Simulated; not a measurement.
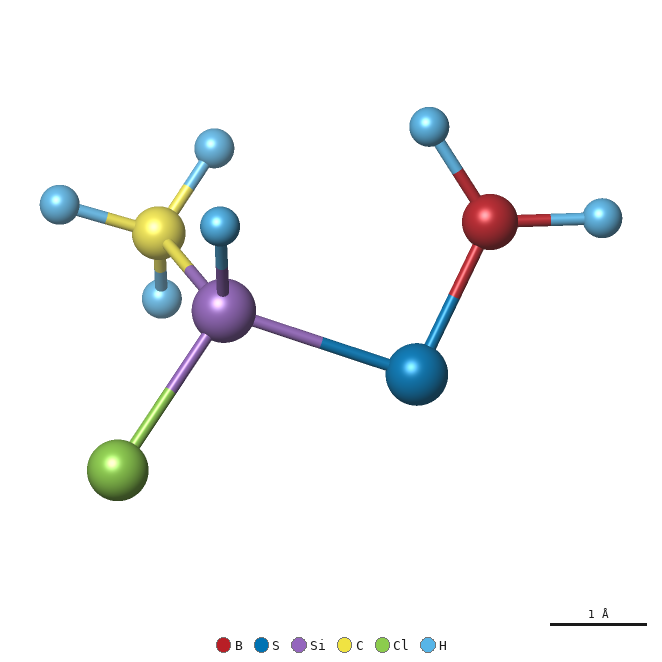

The geometry was computed by an optimisation with PBE0-D4/def2-TZVP.

What is the molecular formula?

Answer. CH6BClSSi, 11 atoms: 1 carbon, 6 hydrogen, 1 boron, 1 chlorine, 1 sulfur and 1 silicon.

What is its SMILES?

Answer. BS[Si@@H](C)Cl

Describe its rings.

Answer. It has no ring.

More results for the same structure follow; atom numbers are the same in all pictures, views and colours differ.

**Shape**

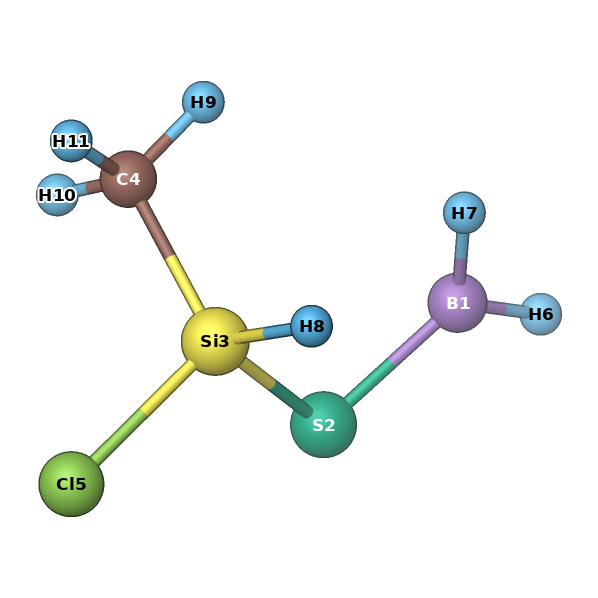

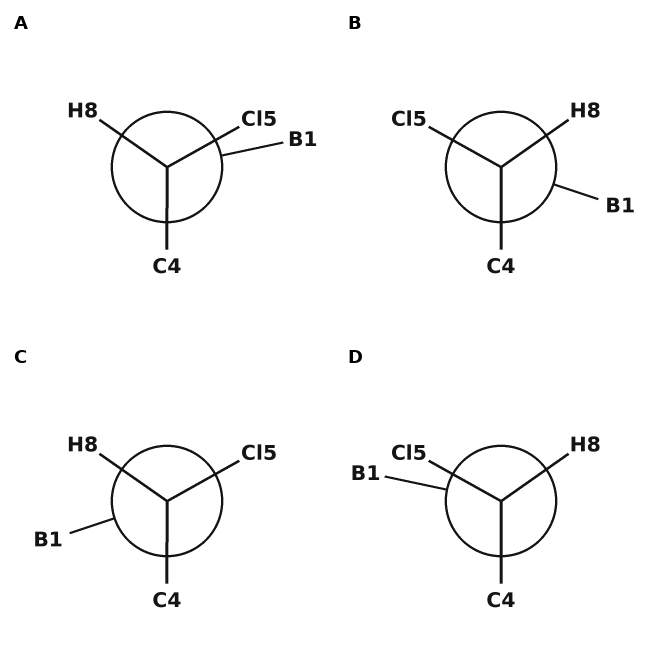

Distant atoms are faded towards the background colour. Bonds that would overlap in a projection are set slightly apart.

Which Newman projection shows the view along Si3–S2, with Si3 in front?

Answer. C. The torsion angle Cl5–Si3–S2–B1 is −169°, antiperiplanar (anti).

**Levels of theory compared**

Program: an electronic-structure code.

Tabulate HOMO energy (eV), dipole (D), HOMO–LUMO gap (eV) at these levels: B3LYP-D4/def2-TZVPP; PBE-D4/def2-TZVPP; r2SCAN-D4/def2-TZVPP; ωB97M-V/def2-TZVPP.

```
               level  HOMO energy (eV)  dipole (D)  HOMO–LUMO gap (eV)
 B3LYP-D4/def2-TZVPP             −8.08        1.80                6.28
   PBE-D4/def2-TZVPP             −7.18        1.73                4.62
r2SCAN-D4/def2-TZVPP             −7.44        1.85                5.18
  ωB97M-V/def2-TZVPP            −10.47        1.81               10.79
```

**Vibrations**

Harmonic vibrations computed with RKS PBE0-D4/def2-TZVP at a stationary point of the same level.

List the wavenumbers.

Answer. 27 modes: 59, 132, 167, 184, 198, 235, 384, 482, 546, 675, 735, 752, 803, 830, 838, 892, 943, 1206, 1276, 1441, 1442, 2249, 2586, 2691, 3054, 3143, 3149 cm⁻¹.

**Charges**

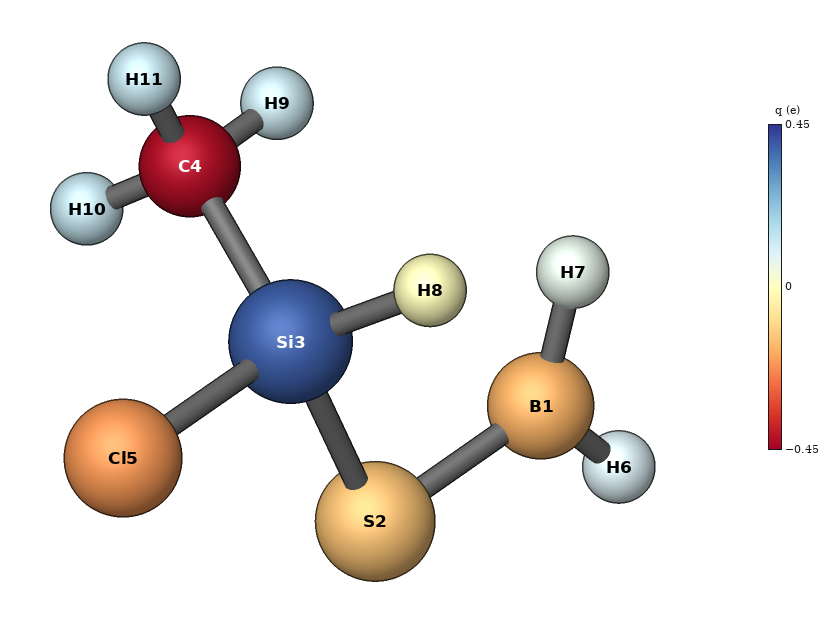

Atoms are coloured by their Mulliken charges. Level of theory: RKS ωB97M-V/def2-TZVPP.

Give the Mulliken charges atom by atom.

| atom | value (e) |
| --- | --- |
| B1 | −0.16 |
| S2 | −0.14 |
| Si3 | 0.39 |
| C4 | −0.42 |
| Cl5 | −0.20 |
| H6 | 0.09 |
| H7 | 0.07 |
| H8 | −0.01 |
| H9 | 0.12 |
| H10 | 0.13 |
| H11 | 0.13 |

Mulliken values depend strongly on the basis set and can even reverse the polarity of a bond.

Wall time of the runs with 11 atoms in the input: PBE-D4/def2-TZVPP single point, 2.6 s; r2SCAN-D4/def2-TZVPP single point, 5 s; B3LYP-D4/def2-TZVPP single point, 5.5 s; wB97M-V/def2-TZVPP single point, 12 s; PBE0-D4/def2-TZVP relaxation, 27 s; PBE0-D4/def2-TZVP vibrational analysis, 1.8 min. They ran on 4 threads of Arm Neoverse V2 (where recorded). Each time covers all that its run computed. Some hosts were shared with other jobs. The program was a development build.
